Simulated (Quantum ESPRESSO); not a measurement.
# Dipole at the next field: honeycomb BAs, 2 layers, AB stacking

**Set-up.** Quantum ESPRESSO 7.5, PBEsol, GBRV ultrasoft; sawtooth field along the normal with dipole correction, ions clamped, threshold 1e-9 Ry; cell area 9.839 Å².

```
field (V/Å)  dipole (e Å a cell)
          0             −0.00579
        0.1              0.02650
        0.2              0.05877
```

One more run was made and is withheld. What is the dipole at 0.3 V/Å, and what electrostatic thickness 4πα/A follows from the rows?

By hand: The slope is (0.05877 − (−0.00579))/0.2 = 0.3228 e Å²/V, so 4πα/A = 180.95 × 0.3228/9.839 = 5.94 Å. Linear response gives p = −0.00579 + 0.3228 × (0.3) = 0.09105 e Å; a parabola through the three rows gives 0.09102.

What the calculation gave: p = 0.09117 e Å. The line misses by 0.1 % of the induced dipole and the parabola by 0.2 %. The response is linear over this range.

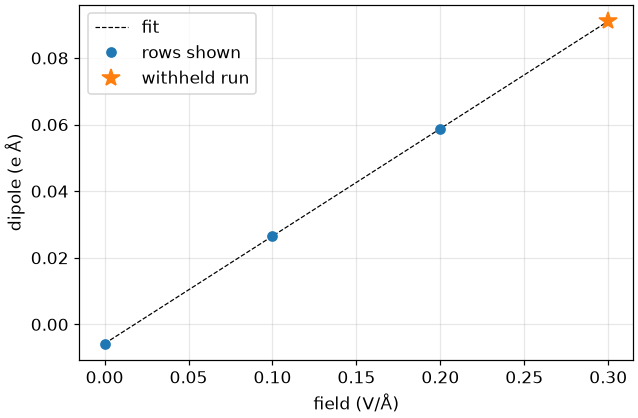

The rows shown, the fit and the withheld run.

Caveats: Electrons alone respond; local and semilocal functionals tend to overscreen.

Wall times in the study that this comes from, which may hold more runs than are used here (Quantum ESPRESSO's pw.x, SCF, PBEsol, BAs, 4 atoms, k-mesh 12×12×1, cutoff 40 Ry): 4 runs, 28 to 33 s each, on 4 MPI ranks of Arm Neoverse V1, shared host.

[Logs are printed without paths, hosts, clocks, repeated set-up lines and the standing remarks that a program may print on its own settings, such as how far it seeks lower states.]
